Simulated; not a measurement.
C2H6GeO

The calculation's input:

```
crystal:
  periodic: [false, false, false]
  atoms:
    - symbol: C
      position_ang: [-0.224156, 0.299922, -1.688317]
    - symbol: C
      position_ang: [0.007799, -1.010259, -1.530986]
    - symbol: Ge
      position_ang: [2.121802, -0.685855, 0.268954]
    - symbol: O
      position_ang: [0.941849, -1.601521, -0.757476]
    - symbol: H
      position_ang: [0.354981, 1.072415, -1.174668]
    - symbol: H
      position_ang: [-1.022254, 0.630067, -2.354522]
    - symbol: H
      position_ang: [-0.594769, -1.756653, -2.063756]
    - symbol: H
      position_ang: [1.338340, 0.152444, 1.296987]
    - symbol: H
      position_ang: [2.936962, -1.806066, 0.925349]
    - symbol: H
      position_ang: [2.980653, 0.210778, -0.643092]
basis:
  gaussian:
    orbitals: def2-TZVPD
total_charge: 0
hamiltonian:
  xc: {name: PBE0}
output: {forces: true, orbitals: {seedname: orbitals}}
```

Command:

```sh
dft run input.yaml --threads 2 --pin off --max-ram 4350MiB --events-out events.jsonl --progress --plain --runs-dir runs
```

Geometry: B3LYP-D3(BJ)/def2-SVP.

The calculation used an electronic-structure code, isolated molecule in a Gaussian basis; Kohn-Sham density functional theory, functional PBE0.

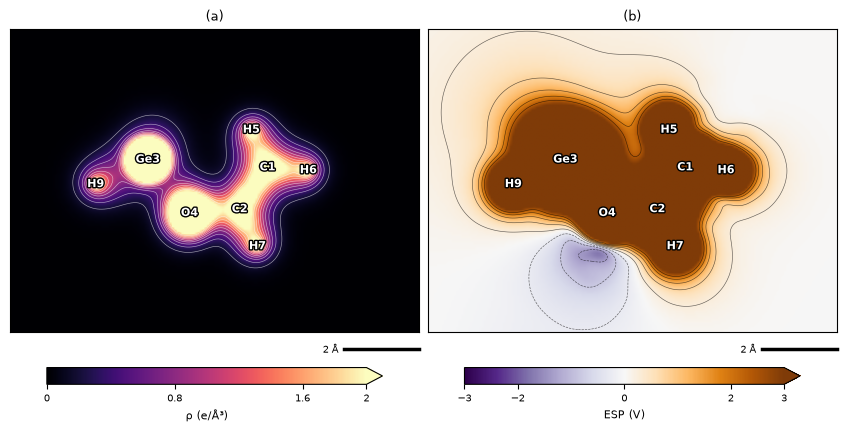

Figure 1. (a) electron density; (b) electrostatic potential on the plane of atoms C1, C2 and O4.

### Describe what can be read from this map.

- Atoms in the plane: C, Ge, O and H.
- C–C (1.34 Å): ρ at the midpoint is about 2.3 e/Å³.
- C–O (1.35 Å): ρ is about 2.4 e/Å³ halfway, with its minimum of 2 e/Å³ about 0.5 Å from C.
- Ge–O (1.81 Å): ρ at the midpoint is about 0.91 e/Å³.
- C–H (1.09 Å): ρ is about 2 e/Å³ halfway.
- Ge–H (1.53 Å): the density is about 1.1 e/Å³ at the midpoint.
- In this plane, outside the dense part of the molecule, the potential is most negative (−1.7 V) near O4.

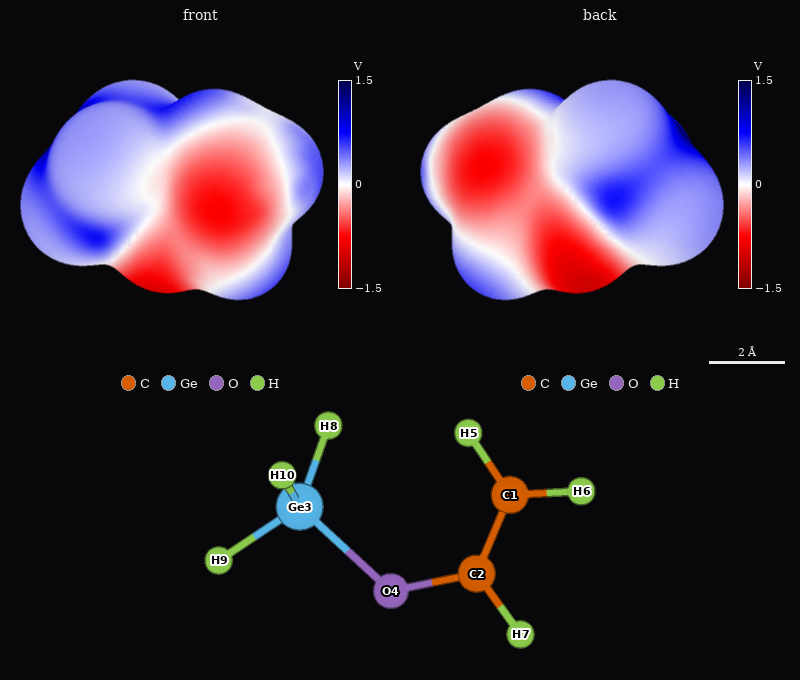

Figure 2. The molecular electrostatic potential painted on the density surface at 0.001 e/bohr³, seen from the front and from behind; the colour scale runs from red (negative) to blue (positive). The bare structure is drawn below in the same view.

### Where is the surface potential most negative and most positive?

The most negative region (about −1.0 V) lies over O4, the most positive (about +1.4 V) over Ge3.

### What dipole moment does the calculation give?

Its dipole moment is 1.23 D.

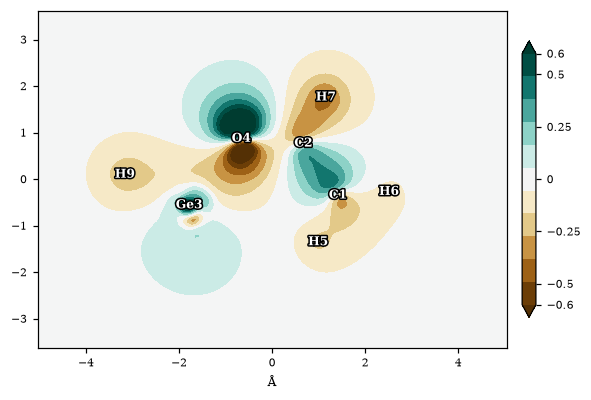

Figure 3. The HOMO−1 on the plane of atoms H5, C1 and H6 (values in Å⁻³ᐟ²; the overall sign is arbitrary).

### What is the character of this orbital?

By Hirshfeld shares it lies mainly on O4 (about 45 %), Ge3 (about 15 %), C2 (about 10 %), C1 (about 5 %) and H7 (about 5 %). Its energy is −9.06 eV.

The run behind this (10 atoms in its input) took 7.8 s of wall time on 2 threads of Intel Xeon at 2.7 GHz. The host was shared, so the time is rough. The program was a development build.
